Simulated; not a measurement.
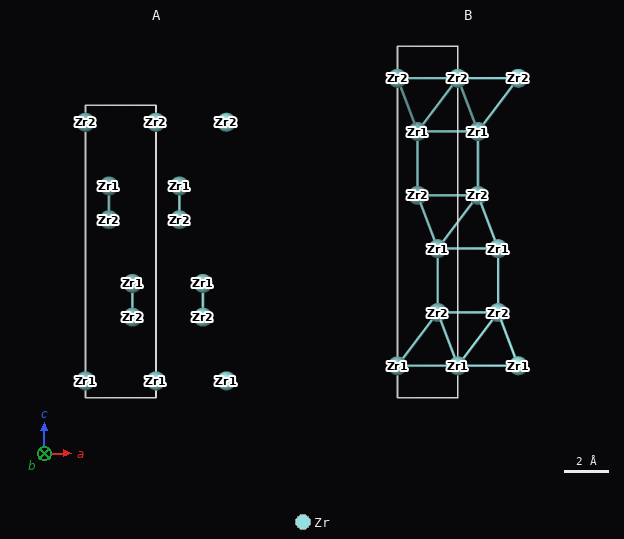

Two geometries of a crystal of Zr (built on the O_166 type) (coarse preliminary run), drawn at one scale. One is the start of a relaxation, the other its converged end. Style: ball-and-stick. Shown: the conventional cell (3 times the calculation's cell), repeated 2 × 1 × 1 with one cell outlined, along the b axis. Lengths and directions refer to the drawn axes.

All numbers below come from DFT PBE, scalar-relativistic, plane waves, PAW. (plane-wave cutoff 420 eV; k-point mesh 6 × 6 × 6; occupations gaussian; smearing width 0.1 eV; no spin polarisation; cell and atoms relaxed; force threshold 0.04 eV/Å; at most 70 steps)

Q: Which of the two is the end point?

A: Structure B is the relaxed one. Case: O type (R-3m, No. 166). The largest moves relative to the cell, 0.54 Å, are those of Zr1 and Zr2. Zr2 goes along −c. Cell: a = b 3.748 → 3.213 Å (−14.3 %), c 13.464 → 16.182 Å (+20.2 %). Volume −11.7 %. Some distances before and after: Zr1–Zr2 1.554 → 2.943 Å, Zr1–Zr2 (another image) 3.646 → 3.074 Å, Zr1–Zr1 3.748 → 3.213 Å. The space group stays R-3m (No. 166). Over 9 accepted moves (11 points after the start) the energy falls by 10497 meV per atom. The largest force component goes from 90 to 0.011 eV/Å. The pressure goes from 128.88 to 0.13 GPa. The SCF was repeated twice at an unchanged geometry on a basis and grid sized afresh for the cell, which shifted the energy by 1.8 meV per atom at most. The run took roughly 30 core-seconds on a shared host.
